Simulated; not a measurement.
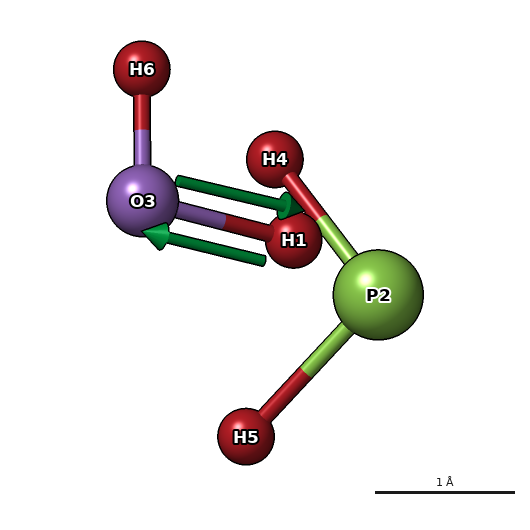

Arrows show the forces on the atoms, 0.3 Å of arrow for 1 eV/Å; forces under a tenth of the largest aren't drawn. Charge 0, doublet. Level of theory: PBE0-D4/def2-SVP.

### Along which bond is the force strongest?

H1–O3, now 1.265 Å: the forces pull its atoms together, so a first step downhill shortens it.

List the force components in the frame of the picture (x right, y up, z towards the viewer), in eV/Å.

```
atom     Fx     Fy     Fz
  H1  −2.99   0.73   1.35
  P2  −0.11   0.06   0.26
  O3   3.09  −0.73  −1.61
  H4   0.01   0.00   0.00
  H5   0.00   0.01   0.00
  H6  −0.01  −0.07   0.00
```

Time and hardware: the PBE0-D4/def2-SVP run behind this (6 atoms in its input) took 20 s of wall time on 2 threads of Arm Neoverse V1. The host was shared, so the time is rough. The program was a development build.
